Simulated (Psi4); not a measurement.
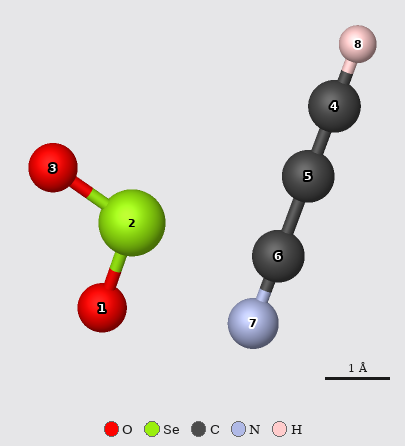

The input geometry (ball-and-stick view, seen at an oblique angle; atoms are numbered from 1 in the order of the input). Bond lengths as drawn: C–C 1.20 to 1.37 Å, C–H 1.07 Å, C–N 1.15 Å and O–Se 1.57 Å.

## Interaction calculation, with input and output: C3HNO2Se (part 1 of 2)

- system: C3HNO2Se, SMILES O=[Se]=O.C#CC#N
- method: BLYP/3-21G, RKS, dispersion D3(BJ) (Psi4 1.11)

The input (job.in)
```
memory 1.6 GB

molecule {
  0 1
  O      0.451050    -1.230020     0.101400
  Se    -0.535420    -0.070350    -0.271180
  O      0.084370     1.300380     0.169780
  --
  0 1
  C     -4.753560    -1.271860     1.569810
  C     -3.849770    -2.062700     1.585710
  C     -2.820330    -2.964850     1.604190
  N     -1.952760    -3.725970     1.619750
  H     -5.554730    -0.569480     1.555950
  symmetry c1
  no_reorient
  no_com
}

set globals {
  reference    rks
  df_basis_scf def2-universal-jkfit
}

energy('blyp-d3bj2b/3-21G', bsse_type='vmfc')
```

Hardware: 1 thread of AMD EPYC (Zen 3), 192 GiB of memory available, shared host.

Command:
```bash
psi4 job.in job.out -n 1
```

What the program printed
```
Psi4 1.11 release

  //>>>>>>>>>>>>>>>>>>>>>>>>>>>>>>>>>>>//
  //   ManyBody Setup: N-Body Levels 2 //
  //<<<<<<<<<<<<<<<<<<<<<<<<<<<<<<<<<<<//

    Model chemistry "(auto)" (§A):          5
        Number of 1-body computations:      4 (nocp: 2, cp: 2, vmfc_compute: 4)
        Number of 2-body computations:      1 (nocp: 1, cp: 1, vmfc_compute: 1)

    -----------------------------------------------------------------------
                               Psi4 1.11 release

    h
    h
    h

    -----------------------------------------------------------------------

    Memory:     1.5 GiB
    Threads:    1
                ecpint, einsums, f̶o̶r̶t̶e̶, gauxc, gcp, g̶d̶m̶a̶, geometric, g̶p̶u̶_̶d̶f̶c̶c̶,
                i̶n̶t̶e̶g̶r̶a̶t̶o̶r̶x̶x̶, i̶p̶i̶, libefp, m̶d̶i̶, m̶p̶2̶d̶, m̶r̶c̶c̶, ooo,
                o̶p̶e̶n̶f̶e̶r̶m̶i̶o̶n̶p̶s̶i̶4̶, pcmsolver, p̶s̶i̶4̶f̶o̶c̶k̶c̶i̶, p̶s̶i̶x̶a̶s̶,
                p̶y̶e̶i̶n̶s̶u̶m̶s̶, r̶e̶s̶p̶, s̶i̶m̶i̶n̶t̶, s̶n̶s̶m̶p̶2̶,
                v̶2̶r̶d̶m̶_̶c̶a̶s̶s̶c̶f̶

   => Loading Basis Set <=

    Name: 3-21G
    Role: ORBITAL
    Keyword: BASIS

   => BLYP-D3(BJ): Empirical Dispersion <=

        s6 =       1.000000
        s8 =       2.699600
        a1 =       0.429800
        a2 =       4.235900

         ---------------------------------------------------------
                                   SCF
                              RKS Reference
                        1 Threads,   1525 MiB Core
         ---------------------------------------------------------

  ==> Geometry <==

    Molecular point group: c1
    Full point group: C1

    Geometry (in Bohr), charge = 0, multiplicity = 1:

       Center              X                  Y                   Z               Mass
    ------------   -----------------  -----------------  -----------------  -----------------
         O            0.852360968888    -2.324400928836     0.191618229121    15.994914619570
         SE          -1.011797162093    -0.132942232926    -0.512455930702    79.916521800000
         O            0.159436193205     2.457362059023     0.320837701580    15.994914619570

  Running in c1 symmetry.

  Rotational constants: A =      0.52511  B =      0.32220  C =      0.19968 [cm^-1]
  Rotational constants: A =  15742.48222  B =   9659.42145  C =   5986.29427 [MHz]
  Nuclear repulsion =  196.889008916941918

  Charge       = 0
  Multiplicity = 1
  Electrons    = 50
  Nalpha       = 25
  Nbeta        = 25

  ==> Algorithm <==

  SCF Algorithm Type is DF.
  DIIS enabled.
  MOM disabled.
  Fractional occupation disabled.
  Guess Type is SAD.
  Energy threshold   = 1.00e-06
  Density threshold  = 1.00e-06
  Integral threshold = 1.00e-12

  ==> Primary Basis <==

  Basis Set: 3-21G
    Blend: 3-21G
    Number of shells: 20
    Number of basis functions: 41
    Number of Cartesian functions: 41
    Spherical Harmonics?: false
    Max angular momentum: 2

  ==> DFT Potential <==

   => LibXC <=

    Version 7.1.2

   => Composite Functional: BLYP-D3BJ2B <=

    BLYP GGA Exchange-Correlation Functional

    Deriv               =              1
    GGA                 =           TRUE
    Meta                =          FALSE

    Exchange Hybrid     =          FALSE
    MP2 Hybrid          =          FALSE

   => Exchange Functionals <=

    1.0000     XC_GGA_X_B88

   => Correlation Functionals <=

    1.0000     XC_GGA_C_LYP

   => LibXC Density Thresholds  <==

    XC_GGA_C_LYP:  1.00E-14
    XC_GGA_X_B88:  1.00E-15

   => Molecular Quadrature <=

    Radial Scheme          =       TREUTLER
    Pruning Scheme         =           NONE
    Nuclear Scheme         =       TREUTLER

    Blocking Scheme        =         OCTREE
    BS radius alpha        =              1
    Pruning alpha          =              1
    Radial Points          =             75
    Spherical Points       =            302
    Total Points           =          63244
    Total Blocks           =            536
    Max Points             =            255
    Max Functions          =             39
    Weights Tolerance      =       1.00E-15

   => Loading Basis Set <=

    Name: DEF2-UNIVERSAL-JKFIT
    Role: JKFIT
    Keyword: DF_BASIS_SCF

  ==> Integral Setup <==

  DFHelper Memory: AOs need 0.010 GiB; user supplied 1.062 GiB.
  SCF_SUBTYPE=INCORE selected. In-core MEM_DF algorithm will be used.
  Using in-core AOs.

  ==> MemDFJK: Density-Fitted J/K Matrices <==

    J tasked:                   Yes
    K tasked:                    No
    wK tasked:                   No
    Memory [MiB]:              1087
    Algorithm:                 Core
    Schwarz Cutoff:           1E-12
    Mask sparsity (%):       2.2606
    Fitting Condition:        1E-10

   => Auxiliary Basis Set <=

  Basis Set: DEF2-UNIVERSAL-JKFIT
    Blend: DEF2-UNIVERSAL-JKFIT
    Number of shells: 110
    Number of basis functions: 557
    Number of Cartesian functions: 557
    Spherical Harmonics?: false
    Max angular momentum: 5

  Cached 100.0% of DFT collocation blocks in 0.056 [GiB].

  Minimum eigenvalue in the overlap matrix is 6.5028363741E-03.
  Reciprocal condition number of the overlap matrix is 1.8204070388E-03.
    Using symmetric orthogonalization.

  ==> Pre-Iterations <==

  SCF Guess: Superposition of Atomic Densities via on-the-fly atomic UHF (no occupation information).

   -------------------------
    Irrep   Nso     Nmo
   -------------------------
     A         41      41
   -------------------------
    Total      41      41
   -------------------------

  ==> Iterations <==

                           Total Energy        Delta E     RMS |[F,P]|

   @DF-RKS iter SAD: -2537.63715046945981   -2.53764e+03   0.00000e+00
   @DF-RKS iter   1: -2539.50514723055312   -1.86800e+00   2.00321e-02 DIIS/ADIIS
   @DF-RKS iter   2: -2539.16639706206433    3.38750e-01   2.75694e-02 DIIS/ADIIS
   @DF-RKS iter   3: -2539.66608785814014   -4.99691e-01   7.33107e-03 DIIS/ADIIS
   @DF-RKS iter   4: -2539.70705662047567   -4.09688e-02   2.13848e-03 DIIS/ADIIS
   @DF-RKS iter   5: -2539.70885178866229   -1.79517e-03   1.84504e-03 DIIS/ADIIS
   @DF-RKS iter   6: -2539.71118341814918   -2.33163e-03   3.27343e-04 DIIS/ADIIS
   @DF-RKS iter   7: -2539.71126498181138   -8.15637e-05   1.41825e-05 DIIS
   @DF-RKS iter   8: -2539.71126513306126   -1.51250e-07   1.29867e-06 DIIS
   @DF-RKS iter   9: -2539.71126513450918   -1.44792e-09   2.19984e-07 DIIS
  Energy and wave function converged.

  ==> Post-Iterations <==

   Electrons on quadrature grid:
      Ntotal   =   50.0000110599 ; deviation = 1.106e-05

    Orbital Energies [Eh]
    ---------------------

    Doubly Occupied:

       1A   -449.413704     2A    -57.272941     3A    -51.296485
       4A    -51.295541     5A    -51.294480     6A    -18.692290
       7A    -18.691746     8A     -7.599761     9A     -5.563158
      10A     -5.558672    11A     -5.555590    12A     -1.983700
      13A     -1.980941    14A     -1.973360    15A     -1.968234
      16A     -1.967693    17A     -0.997388    18A     -0.898062
      19A     -0.545287    20A     -0.390141    21A     -0.368063
      22A     -0.356760    23A     -0.258405    24A     -0.240900
      25A     -0.228797

    Virtual:

      26A     -0.129330    27A      0.035536    28A      0.056510
      29A      0.360774    30A      0.399208    31A      0.443894
      32A      0.473578    33A      1.319893    34A      1.333282
      35A      1.402366    36A      1.444236    37A      1.470944
      38A      1.486706    39A      2.449882    40A      2.678383
      41A     16.831103

    Final Occupation by Irrep:
              A
    DOCC [    25 ]
    NA   [    25 ]
    NB   [    25 ]

  @DF-RKS Final Energy: -2539.71126513450918

   => Energetics <=

    Nuclear Repulsion Energy =            196.8890089169419184
    One-Electron Energy =               -3926.8681938359468404
    Two-Electron Energy =                1294.5859603312349009
    DFT Exchange-Correlation Energy =    -104.3146269864903815
    Empirical Dispersion Energy =          -0.0034135602481069
    VV10 Nonlocal Energy =                  0.0000000000000000
    Total Energy =                      -2539.7112651345091763

Computation Completed

Properties will be evaluated at   0.000000,   0.000000,   0.000000 [a0]

Properties computed using the SCF density matrix

 Multipole Moments:

 ------------------------------------------------------------------------------------
     Multipole            Electronic (a.u.)      Nuclear  (a.u.)        Total (a.u.)
 ------------------------------------------------------------------------------------

 L = 1.  Multiply by 2.5417464519 to convert [e a0] to [Debye]
 Dipole X            :         25.3328634          -26.3067262           -0.9738628
 Dipole Y            :          3.3283160           -3.4563469           -0.1280308
 Dipole Z            :         12.8306047          -13.3238542           -0.4932495
 Magnitude           :                                                    1.0991340

 ------------------------------------------------------------------------------------

	total time  =          1 seconds =       0.02 minutes

    Psi4 run time: 0:00:01.87

    -----------------------------------------------------------------------
                               Psi4 1.11 release

    h
    h
    h

    -----------------------------------------------------------------------

    Memory:     1.5 GiB
    Threads:    1
                ecpint, einsums, f̶o̶r̶t̶e̶, gauxc, gcp, g̶d̶m̶a̶, geometric, g̶p̶u̶_̶d̶f̶c̶c̶,
                i̶n̶t̶e̶g̶r̶a̶t̶o̶r̶x̶x̶, i̶p̶i̶, libefp, m̶d̶i̶, m̶p̶2̶d̶, m̶r̶c̶c̶, ooo,
                o̶p̶e̶n̶f̶e̶r̶m̶i̶o̶n̶p̶s̶i̶4̶, pcmsolver, p̶s̶i̶4̶f̶o̶c̶k̶c̶i̶, p̶s̶i̶x̶a̶s̶,
                p̶y̶e̶i̶n̶s̶u̶m̶s̶, r̶e̶s̶p̶, s̶i̶m̶i̶n̶t̶, s̶n̶s̶m̶p̶2̶,
                v̶2̶r̶d̶m̶_̶c̶a̶s̶s̶c̶f̶

  ==> Geometry <==

    Molecular point group: c1
    Full point group: C1

    Geometry (in Bohr), charge = 0, multiplicity = 1:

       Center              X                  Y                   Z               Mass
    ------------   -----------------  -----------------  -----------------  -----------------
         C           -8.982926520931    -2.403467069925     2.966510969005    12.000000000000
         C           -7.275010946004    -3.897938078982     2.996557614400    12.000000000000
         C           -5.329651283412    -5.602754503064     3.031479753198    12.000000000000
         N           -3.690181588749    -7.041062851672     3.060883891710    14.003074004430
         H          -10.496918400864    -1.076161233926     2.940319364906     1.007825032230

  Running in c1 symmetry.

  Rotational constants: A =      0.15931  B =      0.01647  C =      0.01493 [cm^-1]
  Rotational constants: A =   4775.91203  B =    493.71835  C =    447.46125 [MHz]
  Nuclear repulsion =   77.249940052641165

  Charge       = 0
  Multiplicity = 1
  Electrons    = 26
  Nalpha       = 13
  Nbeta        = 13

  ==> Primary Basis <==

  Basis Set: 3-21G
    Blend: 3-21G
    Number of shells: 22
    Number of basis functions: 38
    Number of Cartesian functions: 38
    Spherical Harmonics?: false
    Max angular momentum: 1

   => Molecular Quadrature <=

    Radial Scheme          =       TREUTLER
    Pruning Scheme         =           NONE
    Nuclear Scheme         =       TREUTLER

    Blocking Scheme        =         OCTREE
    BS radius alpha        =              1
    Pruning alpha          =              1
    Radial Points          =             75
    Spherical Points       =            302
    Total Points           =         105274
    Total Blocks           =            839
    Max Points             =            256
    Max Functions          =             37
    Weights Tolerance      =       1.00E-15

  ==> Integral Setup <==

  DFHelper Memory: AOs need 0.006 GiB; user supplied 1.022 GiB.
  SCF_SUBTYPE=INCORE selected. In-core MEM_DF algorithm will be used.
  Using in-core AOs.

  ==> MemDFJK: Density-Fitted J/K Matrices <==

    J tasked:                   Yes
    K tasked:                    No
    wK tasked:                   No
    Memory [MiB]:              1046
    Algorithm:                 Core
    Schwarz Cutoff:           1E-12
    Mask sparsity (%):       2.3546
    Fitting Condition:        1E-10

   => Auxiliary Basis Set <=

  Basis Set: DEF2-UNIVERSAL-JKFIT
    Blend: DEF2-UNIVERSAL-JKFIT
    Number of shells: 106
    Number of basis functions: 380
    Number of Cartesian functions: 380
    Spherical Harmonics?: false
    Max angular momentum: 4

  Cached 100.0% of DFT collocation blocks in 0.095 [GiB].

  Minimum eigenvalue in the overlap matrix is 6.7475719083E-04.
  Reciprocal condition number of the overlap matrix is 1.9019164612E-04.
    Using symmetric orthogonalization.

  ==> Pre-Iterations <==

  SCF Guess: Superposition of Atomic Densities via on-the-fly atomic UHF (no occupation information).

   -------------------------
    Irrep   Nso     Nmo
   -------------------------
     A         38      38
   -------------------------
    Total      38      38
   -------------------------

  ==> Iterations <==

                           Total Energy        Delta E     RMS |[F,P]|

   @DF-RKS iter SAD:  -168.11205621662990   -1.68112e+02   0.00000e+00
   @DF-RKS iter   1:  -168.43916493120670   -3.27109e-01   1.51016e-02 DIIS/ADIIS
   @DF-RKS iter   2:  -168.33081279446372    1.08352e-01   1.94023e-02 DIIS/ADIIS
   @DF-RKS iter   3:  -168.45856992200342   -1.27757e-01   1.42350e-02 DIIS/ADIIS
   @DF-RKS iter   4:  -168.60290739079494   -1.44337e-01   1.90556e-03 DIIS/ADIIS
   @DF-RKS iter   5:  -168.60384081843955   -9.33428e-04   1.54848e-03 DIIS/ADIIS
   @DF-RKS iter   6:  -168.60569436038622   -1.85354e-03   5.19906e-04 DIIS/ADIIS
   @DF-RKS iter   7:  -168.60587831538820   -1.83955e-04   6.94458e-05 DIIS
   @DF-RKS iter   8:  -168.60588361978478   -5.30440e-06   1.70658e-06 DIIS
   @DF-RKS iter   9:  -168.60588362251073   -2.72595e-09   1.40503e-07 DIIS
  Energy and wave function converged.

  ==> Post-Iterations <==

   Electrons on quadrature grid:
      Ntotal   =   25.9999972908 ; deviation = -2.709e-06

    Final Occupation by Irrep:
              A
    DOCC [    13 ]
    NA   [    13 ]
    NB   [    13 ]

  @DF-RKS Final Energy:  -168.60588362251073

   => Energetics <=

    Nuclear Repulsion Energy =             77.2499400526411648
    One-Electron Energy =                -378.9301062269698832
    Two-Electron Energy =                 156.3797709631561759
    DFT Exchange-Correlation Energy =     -23.2992416190760920
    Empirical Dispersion Energy =          -0.0062467922620641
    VV10 Nonlocal Energy =                  0.0000000000000000
    Total Energy =                       -168.6058836225107314

Computation Completed

Properties will be evaluated at   0.000000,   0.000000,   0.000000 [a0]

Properties computed using the SCF density matrix

 Multipole Moments:

 ------------------------------------------------------------------------------------
     Multipole            Electronic (a.u.)      Nuclear  (a.u.)        Total (a.u.)
 ------------------------------------------------------------------------------------

 L = 1.  Multiply by 2.5417464519 to convert [e a0] to [Debye]
 Dipole X            :        164.8385822         -165.8537220           -1.0151398
 Dipole Y            :        122.6785108         -121.7885591            0.8899517
 Dipole Z            :        -78.3517708           78.3337966           -0.0179742
 Magnitude           :                                                    1.3501281

 ------------------------------------------------------------------------------------

	total time  =          2 seconds =       0.03 minutes

    Psi4 run time: 0:00:01.76

    -----------------------------------------------------------------------
                               Psi4 1.11 release

    h
    h
    h
```

The Psi4 run behind this (8 atoms in its input) needed 21 s on one thread of AMD EPYC 7R43 (Zen 3). The machine was shared with other jobs.
